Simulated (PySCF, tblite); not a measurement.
# C5H11NO: Lewis adducts

Wanted: Lewis adducts for C5H11NO (`CC(C)(C)NC=O`).

Computed with tblite 0.8.0 and PySCF 2.14.0 and routines of our own; the level stands in each step. Atoms count from 0.

## 1. The starting structure

18 atoms, charge 0, multiplicity 1; geometry from: start built from the parent or by distance geometry.

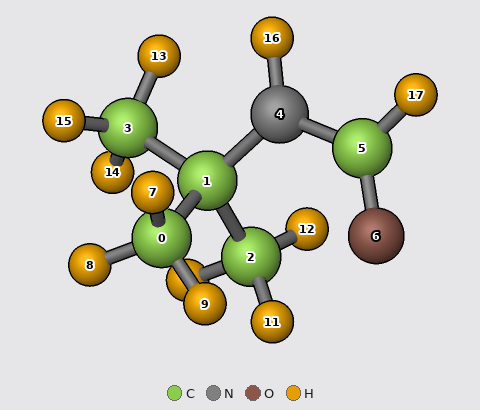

The starting geometry (carbon green, nitrogen grey, oxygen brown, hydrogen amber).

## 2. Geometry optimisation with GFN2-xTB

Job settings and geometry (Å):

```
{"job": {"kind": "relax", "xc": "GFN2-xTB", "basis": "xTB"}, "charge": 0, "multiplicity": 1}
C     -0.181400     0.383700     1.414800
C     -0.128700     0.213800    -0.094100
C     -1.058400    -0.953800    -0.392600
C     -0.706200     1.454300    -0.751300
N      1.222900    -0.044200    -0.526300
C      1.938000    -1.179400    -0.073200
O      1.469700    -1.994800     0.747100
H      0.713000     0.917300     1.792000
H     -1.132300     0.951100     1.625400
H     -0.282300    -0.594900     1.931100
H     -2.094200    -0.474900    -0.443500
H     -1.079400    -1.645600     0.473500
H     -0.870300    -1.425300    -1.339000
H     -0.101800     1.631200    -1.679100
H     -1.740700     1.206100    -1.021800
H     -0.633900     2.291800    -0.017500
H      1.687900     0.616500    -1.223900
H      2.960500    -1.340400    -0.444800
```

Run with:

```bash
OMP_NUM_THREADS=1 python redox_run.py task.json out
```

This one command runs all jobs of the session in turn.

What it wrote:

```text
step      E/eV     max force
  0    -633.45572    3.068
  1    -633.79550    2.895
  2    -633.90231    1.559
  3    -633.98505    0.689
  4    -634.06507    0.609
  5    -634.09771    0.620
  6    -634.14939    0.561
  7    -634.18014    0.432
  8    -634.20303    0.414
  9    -634.21830    0.263
 10    -634.23191    0.287
 11    -634.24433    0.320
 12    -634.25657    0.351
 13    -634.26647    0.264
 14    -634.27472    0.178
 15    -634.28126    0.180
 16    -634.28565    0.160
 17    -634.28900    0.132
 18    -634.29274    0.133
 19    -634.29815    0.183
 20    -634.30633    0.277
 21    -634.31735    0.326
 22    -634.33093    0.283
 23    -634.34624    0.300
 24    -634.36110    0.323
 25    -634.37218    0.250
 26    -634.37843    0.176
 27    -634.38275    0.351
 28    -634.39128    0.193
 29    -634.40107    0.190
 30    -634.40712    0.187
 31    -634.41159    0.140
 32    -634.41526    0.151
 33    -634.41803    0.142
 34    -634.41982    0.105
 35    -634.42133    0.100
 36    -634.42256    0.081
 37    -634.42362    0.068
 38    -634.42428    0.060
 39    -634.42511    0.068
 40    -634.42597    0.095
 41    -634.42781    0.114
 42    -634.42949    0.092
 43    -634.43089    0.084
 44    -634.43184    0.075
 45    -634.43283    0.080
 46    -634.43399    0.097
 47    -634.43499    0.072
 48    -634.43571    0.058
 49    -634.43633    0.053
 50    -634.43695    0.055
 51    -634.43756    0.060
 52    -634.43812    0.053
 53    -634.43861    0.045
 54    -634.43906    0.037
 55    -634.43947    0.058
 56    -634.43976    0.056
 57    -634.44016    0.056
 58    -634.44060    0.049
 59    -634.44128    0.033
 60    -634.44143    0.031
 61    -634.44159    0.026
 62    -634.44169    0.021
 63    -634.44181    0.018
 64    -634.44187    0.012
 65    -634.44189    0.010
```

Step by step: (not every step is listed)

| step | energy from step 0 (eV) | largest force (eV/Å) |
| --- | --- | --- |
| 0 | 0.0000 | 3.0675 |
| 1 | -0.3398 | 2.8951 |
| 2 | -0.4466 | 1.5593 |
| 3 | -0.5293 | 0.6893 |
| 4 | -0.6093 | 0.6094 |
| 5 | -0.6420 | 0.6203 |
| 6 | -0.6937 | 0.5612 |
| 7 | -0.7244 | 0.4324 |
| 8 | -0.7473 | 0.4141 |
| 13 | -0.8107 | 0.2640 |
| 18 | -0.8370 | 0.1328 |
| 23 | -0.8905 | 0.3000 |
| 28 | -0.9356 | 0.1932 |
| 33 | -0.9623 | 0.1420 |
| 38 | -0.9686 | 0.0599 |
| 43 | -0.9752 | 0.0841 |
| 48 | -0.9800 | 0.0583 |
| 53 | -0.9829 | 0.0450 |
| 58 | -0.9849 | 0.0491 |
| 60 | -0.9857 | 0.0309 |
| 61 | -0.9859 | 0.0255 |
| 62 | -0.9860 | 0.0207 |
| 63 | -0.9861 | 0.0184 |
| 64 | -0.9861 | 0.0124 |
| 65 | -0.9862 | 0.0097 |

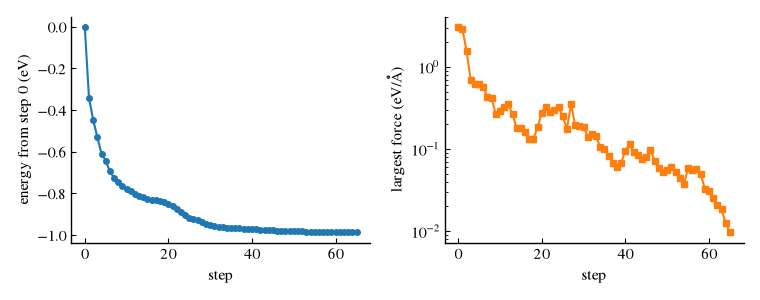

Energy and largest force along the relaxation.

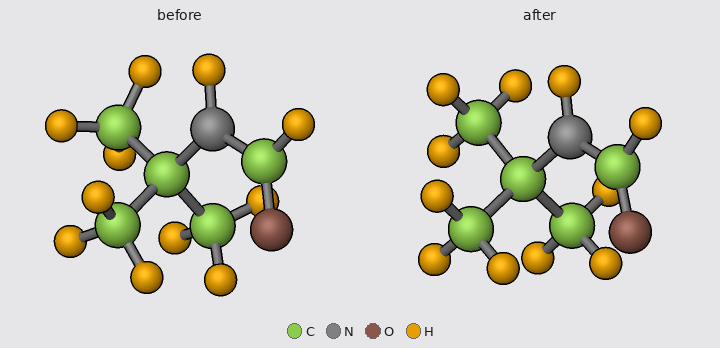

Before and after, at one scale.

Distances of close pairs at the start and the end, largest changes first:

| bond | before (Å) | after (Å) | change (Å) |
| --- | --- | --- | --- |
| N4–C5 | 1.416 | 1.343 | -0.074 |
| N4–H16 | 1.067 | 1.007 | -0.061 |
| C2–H10 | 1.142 | 1.086 | -0.056 |
| C5–O6 | 1.248 | 1.206 | -0.042 |
| C0–H8 | 1.127 | 1.086 | -0.041 |
| C3–H13 | 1.121 | 1.088 | -0.033 |
| C3–H15 | 1.116 | 1.089 | -0.027 |
| C0–H9 | 1.111 | 1.086 | -0.025 |

The end geometry stands in the next job.

## 3. Harmonic vibrations with GFN2-xTB

Job settings and geometry (Å):

```
{"job": {"kind": "ir", "xc": "GFN2-xTB", "basis": "xTB"}, "charge": 0, "multiplicity": 1}
C     -0.283781     0.409385     1.459345
C     -0.199582     0.184981    -0.052743
C     -1.107306    -0.975401    -0.467527
C     -0.591634     1.457495    -0.802083
N      1.186898    -0.126953    -0.416052
C      1.888475    -1.177395     0.038842
O      1.498032    -2.039666     0.786136
H      0.381853     1.215676     1.760637
H     -1.299460     0.669314     1.744257
H      0.007567    -0.497800     1.980653
H     -2.134662    -0.764335    -0.183872
H     -0.786676    -1.887035     0.027536
H     -1.063721    -1.128086    -1.543771
H     -0.503078     1.311871    -1.877118
H     -1.622125     1.717934    -0.576817
H      0.043869     2.290140    -0.505959
H      1.646596     0.527167    -1.028146
H      2.921215    -1.174657    -0.366633
```

What it wrote:

```text
mode    cm-1     km/mol
  1      74.4     15.93
  2     185.1      3.24
  3     188.5      9.97
  4     225.7     26.05
  5     242.7      0.24
  6     250.8      2.74
  7     308.8      1.84
  8     340.0     10.56
  9     403.5      1.30
 10     421.9      1.07
 11     429.3     37.71
 12     501.7      2.58
 13     725.3     14.01
 14     812.7      4.69
 15     924.2     11.33
 16     928.6      0.74
 17     955.0      2.16
 18     958.7      1.49
 19     966.1      1.15
 20    1036.1      0.00
 21    1042.5      1.43
 22    1189.8      3.74
 23    1225.2     33.19
 24    1241.0     33.08
 25    1265.4     48.14
 26    1389.4     54.08
 27    1396.0     12.28
 28    1400.6     13.09
 29    1410.1    146.82
 30    1422.4      6.34
 31    1476.7      0.07
 32    1486.8      0.80
 33    1489.6      0.41
 34    1492.9      6.45
 35    1500.4      3.33
 36    1507.5      3.97
 37    1773.7    541.59
 38    2732.9    193.51
 39    3022.9     11.89
 40    3026.9     19.04
 41    3032.1     58.52
 42    3034.3     40.50
 43    3045.5      6.35
 44    3048.1     18.28
 45    3055.1     63.67
 46    3062.0      3.11
 47    3067.5     10.76
 48    3464.5      9.19
ZPE 407.813  H(298)-E 433.296  G(298)-E 323.502 kJ/mol  S 368.25 J/(mol K)
```

Which atoms move in the most intense modes:

| cm⁻¹ | km/mol | atoms |
| --- | --- | --- |
| 1265 | 48.1 | C1 48 % |
| 1389 | 54.1 | H17 50 %, N4 23 %, H16 17 % |
| 1410 | 146.8 | H17 36 %, N4 15 %, H16 15 %, C5 14 % |
| 1774 | 541.6 | C5 64 %, O6 33 % |
| 2733 | 193.5 | H17 94 % |
| 3032 | 58.5 | H7 82 % |
| 3034 | 40.5 | H12 85 % |
| 3055 | 63.7 | H14 63 %, H8 15 %, H10 15 % |

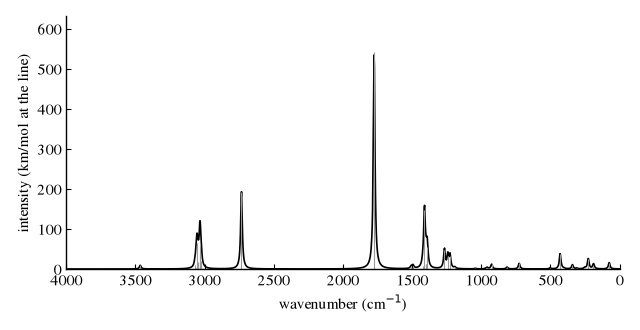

The infrared spectrum from these modes, unscaled. Lines are broadened to a width of 14 cm⁻¹ (Lorentzian).

## 4. Relaxing the molecule at PBE0-D3(BJ)/ma-def2-SVP

Settings changed since step 3:

```diff
@@ -1,2 +1,2 @@
-{"job": {"kind": "ir", "xc": "GFN2-xTB", "basis": "xTB"}, "charge": 0, "multiplicity": 1}
+{"job": {"xc": "PBE0", "basis": "ma-def2-SVP", "d3": "d3bj", "grid": 1, "kind": "geom"}, "charge": 0, "multiplicity": 1}
 C     -0.283781     0.409385     1.459345
```

What it wrote:

```text
step   0  E = -326.55457323  max force = 0.011182
step   1  E = -326.55615151  max force = 0.003256
step   2  E = -326.55617944  max force = 0.000622
step   3  E = -326.55618131  max force = 0.000226
optimisation converged
```

Run time: 55 s. Hardware: 1 thread of Arm Neoverse V1, shared host; peak memory 0.76 GiB.

Along the way:

| step | energy from step 0 (eV) | largest force component (eV/Å) |
| --- | --- | --- |
| 0 | 0.0000 | 0.5750 |
| 1 | -0.0429 | 0.1674 |
| 2 | -0.0437 | 0.0320 |
| 3 | -0.0438 | 0.0116 |

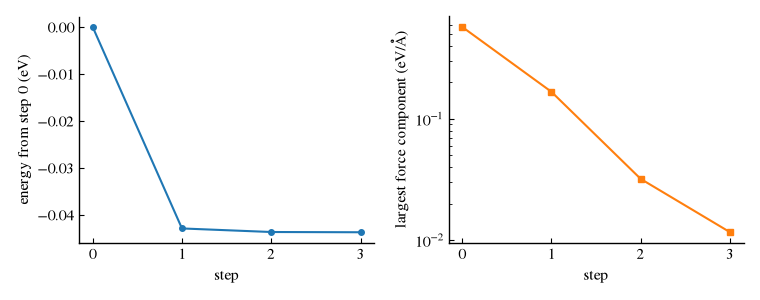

Energy and largest force along the relaxation.

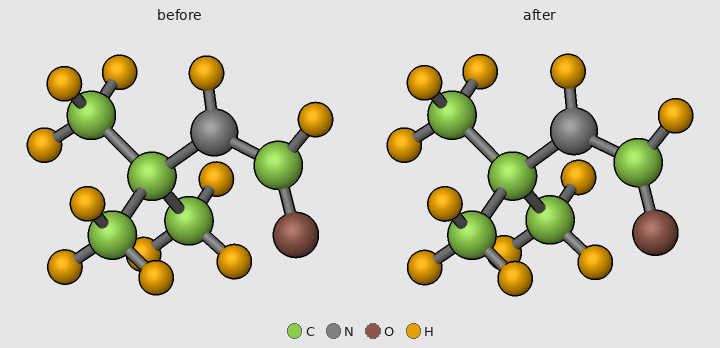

The geometry before (left) and after (right).

Distances of close pairs at the start and the end, largest changes first:

| bond | before (Å) | after (Å) | change (Å) |
| --- | --- | --- | --- |
| C0–H8 | 1.086 | 1.100 | +0.014 |
| C2–H10 | 1.086 | 1.101 | +0.014 |
| C3–H13 | 1.088 | 1.102 | +0.013 |
| C3–H15 | 1.089 | 1.102 | +0.013 |
| C2–H12 | 1.088 | 1.101 | +0.013 |
| C0–H7 | 1.088 | 1.101 | +0.013 |
| C2–H11 | 1.086 | 1.098 | +0.013 |
| C3–H14 | 1.087 | 1.099 | +0.013 |

The final coordinates are the input of the step that follows.

| at the end point | value |
| --- | --- |
| point group (found at 0.08 Å tolerance) | Cs |
| rotational constants (GHz, main isotopes) | 4.100, 1.930, 1.845 |
| dipole moment (D) | 3.92 |

## 5. Single point (C₅H₁₁NO): wB97X-D3(BJ)/ma-def2-SVP

Geometry: PBE0-D3(BJ)/ma-def2-SVP.

Job settings and geometry (Å):

```
{"job": {"kind": "sp", "xc": "wB97X", "basis": "ma-def2-SVP", "d3": "d3bj", "grid": 2}, "charge": 0, "multiplicity": 1}
C     -0.308776     0.406129     1.462510
C     -0.202503     0.174294    -0.047092
C     -1.102250    -0.988129    -0.475207
C     -0.595061     1.443939    -0.798739
N      1.191960    -0.114904    -0.411157
C      1.933968    -1.147708     0.047293
O      1.568425    -1.999679     0.830347
H      0.338167     1.240772     1.773222
H     -1.346193     0.653502     1.733906
H     -0.007697    -0.494136     2.014873
H     -2.149793    -0.769430    -0.218440
H     -0.804750    -1.915447     0.032939
H     -1.039315    -1.147635    -1.562588
H     -0.517779     1.301532    -1.888717
H     -1.635403     1.713626    -0.568868
H      0.044729     2.292267    -0.506917
H      1.646655     0.511491    -1.063411
H      2.964440    -1.141667    -0.383446
```

What it wrote:

```text
coarse grid: 14400 points
cycle   1  E = -326.8751945147  dE =  1.069e+00  |g| = 8.232e-01  |ddm| = 5.780e+00
cycle   2  E = -326.7530533930  dE =  1.221e-01  |g| = 1.210e+00  |ddm| = 3.169e+00
cycle   3  E = -327.0261994050  dE = -2.731e-01  |g| = 7.290e-02  |ddm| = 2.035e+00
cycle   4  E = -327.0272318923  dE = -1.032e-03  |g| = 4.320e-02  |ddm| = 1.731e-01
cycle   5  E = -327.0276356310  dE = -4.037e-04  |g| = 7.645e-03  |ddm| = 7.743e-02
cycle   6  E = -327.0276568180  dE = -2.119e-05  |g| = 3.596e-03  |ddm| = 2.733e-02
cycle   7  E = -327.0276616524  dE = -4.834e-06  |g| = 1.054e-03  |ddm| = 1.187e-02
final grid: 137336 points
cycle   8  E = -327.0717755951  dE = -2.533e-05  |g| = 5.853e-03  |ddm| = 6.343e-02
cycle   9  E = -327.0717718838  dE =  3.711e-06  |g| = 7.770e-03  |ddm| = 1.675e-02
cycle  10  E = -327.0717827761  dE = -1.089e-05  |g| = 4.535e-04  |ddm| = 8.758e-03
cycle  11  E = -327.0717828406  dE = -6.451e-08  |g| = 2.589e-04  |ddm| = 1.277e-03
cycle  12  E = -327.0717828619  dE = -2.121e-08  |g| = 5.067e-05  |ddm| = 7.852e-04
cycle  13  E = -327.0717828633  dE = -1.435e-09  |g| = 3.172e-05  |ddm| = 2.202e-04
converged SCF energy = -327.0717828633
```

Wall time 13 s (1 thread of Arm Neoverse V1, shared host); peak memory 0.91 GiB.

## 6. Relaxing the molecule with GFN2-xTB

This step treats C5H12NO−, `CC(C)(C)NC[O-]`.

Job settings and geometry (Å):

```
{"job": {"kind": "relax", "xc": "GFN2-xTB", "basis": "xTB"}, "charge": -1, "multiplicity": 1}
C     -0.292500     0.400000     1.457200
C     -0.213200     0.182900    -0.070100
C     -1.084800    -0.995700    -0.472000
C     -0.597600     1.458600    -0.819300
N      1.188700    -0.118700    -0.399800
C      1.923000    -1.149400     0.038500
O      1.568800    -1.993900     0.819300
H      0.349600     1.249800     1.778200
H     -1.337200     0.646700     1.732700
H     -0.017100    -0.496800     2.020200
H     -2.156700    -0.773400    -0.225300
H     -0.813200    -1.922200     0.032800
H     -1.050500    -1.145300    -1.546000
H     -0.510400     1.299600    -1.897600
H     -1.642900     1.730600    -0.568400
H      0.038400     2.294200    -0.485900
H      1.647900     0.517700    -1.060400
H      2.960900    -1.153100    -0.386900
H      1.774500    -1.861800    -0.764300
```

What it wrote:

```text
step      E/eV     max force
  0    -648.66720   12.467
  1    -650.85053    4.962
  2    -651.53378    2.769
  3    -652.07097    1.632
  4    -652.13534    0.850
  5    -652.20895    0.674
  6    -652.22662    0.460
  7    -652.24098    0.409
  8    -652.25608    0.462
  9    -652.27912    0.428
 10    -652.29757    0.484
 11    -652.31647    0.463
 12    -652.32973    0.318
 13    -652.33815    0.233
 14    -652.34524    0.341
 15    -652.35198    0.254
 16    -652.35697    0.225
 17    -652.36155    0.218
 18    -652.36622    0.190
 19    -652.37178    0.238
 20    -652.37565    0.160
 21    -652.37922    0.146
 22    -652.38167    0.149
 23    -652.38383    0.129
 24    -652.38574    0.101
 25    -652.38752    0.111
 26    -652.38897    0.102
 27    -652.39021    0.125
 28    -652.39146    0.112
 29    -652.39278    0.105
 30    -652.39408    0.083
 31    -652.39533    0.115
 32    -652.39658    0.132
 33    -652.39777    0.109
 34    -652.39874    0.077
 35    -652.39943    0.065
 36    -652.39991    0.054
 37    -652.40027    0.054
 38    -652.40052    0.042
 39    -652.40072    0.035
 40    -652.40095    0.048
 41    -652.40133    0.061
 42    -652.40188    0.081
 43    -652.40244    0.063
 44    -652.40285    0.053
 45    -652.40313    0.050
 46    -652.40340    0.055
 47    -652.40364    0.051
 48    -652.40380    0.021
 49    -652.40388    0.019
 50    -652.40394    0.022
 51    -652.40400    0.026
 52    -652.40406    0.017
 53    -652.40411    0.017
 54    -652.40415    0.016
 55    -652.40421    0.027
 56    -652.40427    0.025
 57    -652.40433    0.019
 58    -652.40439    0.018
 59    -652.40444    0.021
 60    -652.40449    0.023
 61    -652.40452    0.013
 62    -652.40453    0.013
 63    -652.40455    0.014
 64    -652.40458    0.019
 65    -652.40461    0.021
 66    -652.40464    0.013
 67    -652.40465    0.007
```

Relaxation path: (not every step is listed)

| step | energy from step 0 (eV) | largest force (eV/Å) |
| --- | --- | --- |
| 0 | 0.0000 | 12.4672 |
| 1 | -2.1833 | 4.9617 |
| 2 | -2.8666 | 2.7685 |
| 3 | -3.4038 | 1.6322 |
| 4 | -3.4681 | 0.8499 |
| 5 | -3.5417 | 0.6740 |
| 6 | -3.5594 | 0.4604 |
| 7 | -3.5738 | 0.4086 |
| 8 | -3.5889 | 0.4620 |
| 13 | -3.6710 | 0.2330 |
| 18 | -3.6990 | 0.1902 |
| 23 | -3.7166 | 0.1289 |
| 28 | -3.7243 | 0.1118 |
| 33 | -3.7306 | 0.1093 |
| 38 | -3.7333 | 0.0422 |
| 43 | -3.7352 | 0.0628 |
| 48 | -3.7366 | 0.0215 |
| 53 | -3.7369 | 0.0173 |
| 58 | -3.7372 | 0.0182 |
| 62 | -3.7373 | 0.0125 |
| 63 | -3.7373 | 0.0136 |
| 64 | -3.7374 | 0.0190 |
| 65 | -3.7374 | 0.0210 |
| 66 | -3.7374 | 0.0132 |
| 67 | -3.7374 | 0.0071 |

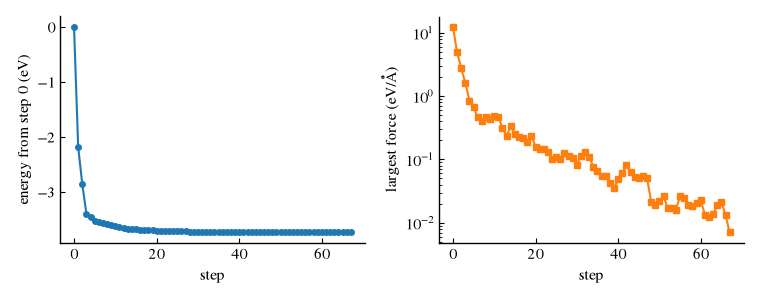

Energy and force, step by step.

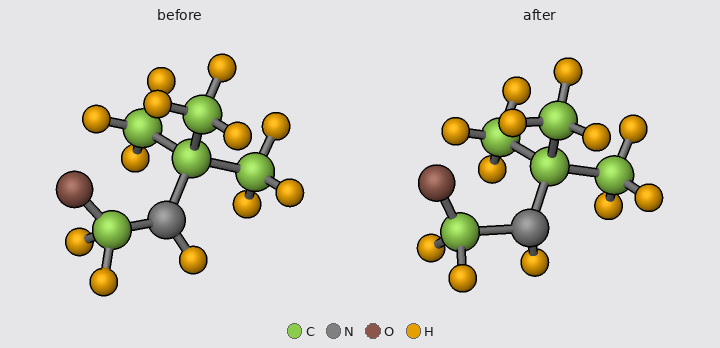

The geometry before (left) and after (right).

Close pairs (by a distance rule), those that changed most:

| bond | before (Å) | after (Å) | change (Å) |
| --- | --- | --- | --- |
| N4–C5 | 1.339 | 1.536 | +0.197 |
| C5–H18 | 1.084 | 1.165 | +0.082 |
| C5–O6 | 1.203 | 1.281 | +0.078 |
| C2–H10 | 1.122 | 1.091 | -0.031 |
| C5–H17 | 1.122 | 1.149 | +0.027 |
| C0–H7 | 1.112 | 1.088 | -0.024 |
| C1–C2 | 1.520 | 1.541 | +0.021 |
| C3–H14 | 1.109 | 1.090 | -0.019 |

The next job starts from the end point, and lists it.

## 7. Infrared spectrum with GFN2-xTB

Job settings and geometry (Å):

```
{"job": {"kind": "ir", "xc": "GFN2-xTB", "basis": "xTB"}, "charge": -1, "multiplicity": 1}
C     -0.276162     0.391967     1.451430
C     -0.150329     0.236434    -0.066786
C     -1.026930    -0.948651    -0.515350
C     -0.628798     1.517501    -0.771627
N      1.261133     0.047137    -0.357061
C      1.841174    -1.330410    -0.003821
O      1.431902    -1.888313     1.074432
H      0.239775     1.292514     1.778081
H     -1.319852     0.435999     1.764479
H      0.224767    -0.480319     1.875266
H     -2.075367    -0.775812    -0.268419
H     -0.667495    -1.831631     0.006854
H     -0.938958    -1.109055    -1.590932
H     -0.592067     1.400485    -1.855705
H     -1.653918     1.750328    -0.483301
H      0.013184     2.351857    -0.495403
H      1.417193     0.173193    -1.356091
H      2.964338    -1.092594    -0.040650
H      1.672181    -1.970987    -0.962503
```

What it wrote:

```text
mode    cm-1     km/mol
  1      75.3     13.94
  2     158.5      8.66
  3     210.2      0.14
  4     223.4     17.65
  5     277.0      0.34
  6     291.8      4.68
  7     303.8      2.04
  8     325.5      5.55
  9     401.9      4.06
 10     405.8      3.21
 11     435.6      4.18
 12     599.3     11.59
 13     716.8    110.88
 14     824.5     59.12
 15     874.4     26.60
 16     930.9      5.87
 17     948.9      2.07
 18     953.4      3.91
 19     975.6     53.34
 20    1024.9     14.24
 21    1035.1     10.10
 22    1078.8     95.82
 23    1185.3     37.17
 24    1217.6     77.55
 25    1238.6    140.29
 26    1281.8     35.25
 27    1307.7    365.88
 28    1354.8     43.69
 29    1369.9     31.10
 30    1380.0     12.30
 31    1394.4     15.83
 32    1411.5    134.10
 33    1468.9     11.57
 34    1488.7      8.84
 35    1499.1      5.24
 36    1501.2     13.60
 37    1505.3      3.35
 38    1515.5     23.02
 39    1526.5    131.76
 40    1998.4    650.14
 41    2312.6    532.70
 42    2956.4     53.48
 43    2969.5     80.18
 44    2977.5      5.66
 45    2979.7     54.80
 46    2984.8    181.30
 47    2991.6    150.36
 48    3014.3     10.71
 49    3020.2    109.87
 50    3038.6      3.57
 51    3292.7     84.10
ZPE 426.197  H(298)-E 451.518  G(298)-E 342.022 kJ/mol  S 367.25 J/(mol K)
```

The strongest bands and the atoms that carry them (share of the mass-weighted mode):

| cm⁻¹ | km/mol | atoms |
| --- | --- | --- |
| 1239 | 140.3 | C1 50 % |
| 1308 | 365.9 | C5 32 %, O6 23 %, C1 18 % |
| 1412 | 134.1 | H18 25 %, H17 21 % |
| 1526 | 131.8 | H18 36 %, H17 30 %, H11 10 % |
| 1998 | 650.1 | H18 74 %, H17 20 % |
| 2313 | 532.7 | H17 77 %, H18 20 % |
| 2985 | 181.3 | H12 59 %, H13 17 %, H14 13 % |
| 2992 | 150.4 | H14 62 %, H13 11 % |

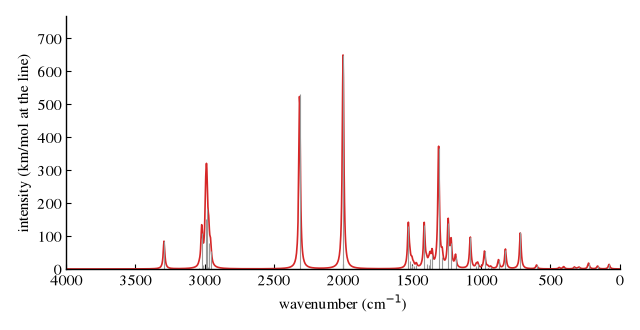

The infrared spectrum from these modes, unscaled. Lines are broadened to a width of 14 cm⁻¹ (Lorentzian).

[end of part 1 of 2]
